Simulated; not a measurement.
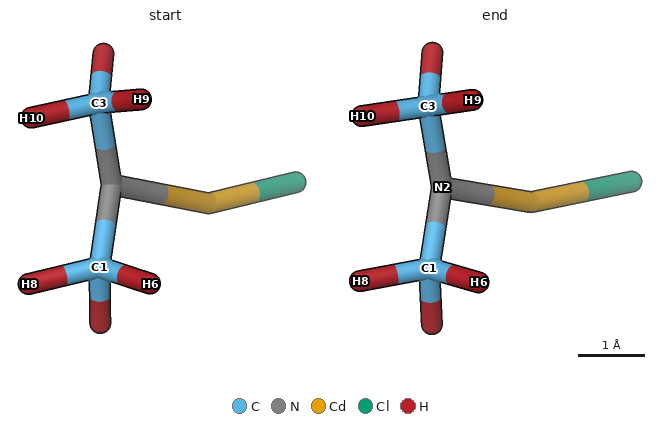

The structure of C2H6CdClN before (left) and after (right) a relaxation, at one scale.

The picture is a stick view, seen from a free direction.

These are results of UKS revPBE0-d3bjatm/def2-TZVPP, not measurements.

The input:
```yaml
crystal:
  periodic: [false, false, false]
  atoms:
    - {symbol: C, position_ang: [-1.205507, 0.370424, -0.556144]}
    - {symbol: N, position_ang: [-0.031116, -0.010285, 0.334458]}
    - {symbol: C, position_ang: [0.444107, -1.432000, 0.059390]}
    - {symbol: Cd, position_ang: [1.262317, 1.802143, 0.895480]}
    - {symbol: Cl, position_ang: [2.745365, 2.886345, 1.343833]}
    - {symbol: H, position_ang: [-1.009022, 0.536240, -1.626252]}
    - {symbol: H, position_ang: [-1.601025, 1.327893, -0.238290]}
    - {symbol: H, position_ang: [-2.218308, -0.110916, -0.285910]}
    - {symbol: H, position_ang: [0.751866, -1.553643, -0.885366]}
    - {symbol: H, position_ang: [-0.537086, -1.978547, 0.204014]}
    - {symbol: H, position_ang: [1.169617, -1.569719, 0.779072]}
basis:
  gaussian: {orbitals: def2-TZVPP, nuclear_model: gaussian}
magnetization: {spin_polarized: true, initial_magnetization: 0}
hamiltonian: {xc: {name: revPBE0}, dispersion: d3bjatm}
relax: {f_tol: 0.001, max_steps: 2}
output: {forces: true}
```

Run as
```bash
dft run in.yaml --threads 4 --pin off --events-out ev --progress --plain --max-ram 11315MiB
```

Summarise the run.

Answer. The relaxation stopped without meeting its thresholds, so the last structure isn't shown to be converged. The input was poor on purpose: steps. The energy falls by 2.923 eV in 1 geometry step. Largest force component: 11 eV/Å at the start, 2.2 eV/Å at the end. The atom that moves furthest after the best rigid fit is Cd4 (0.19 Å). By element the largest moves are Cd 0.19 Å, Cl 0.13 Å, C 0.06 Å, H 0.06 Å, N 0.04 Å. Near-neighbour distances that change, for instance: Cd4–Cl5 1.891 → 2.209 Å, N2–Cd4 2.296 → 2.088 Å, C3–H9 1.001 → 1.057 Å, C3–H11 1.031 → 1.067 Å. Among the angles between lasting bonds that change: H7–C1–H8 88.8° → 94.4°, N2–C3–H10 99.0° → 103.2°, N2–C3–H11 102.6° → 106.2°. The run took 15 s on 4 threads of Arm Neoverse V2, with other jobs on the host.
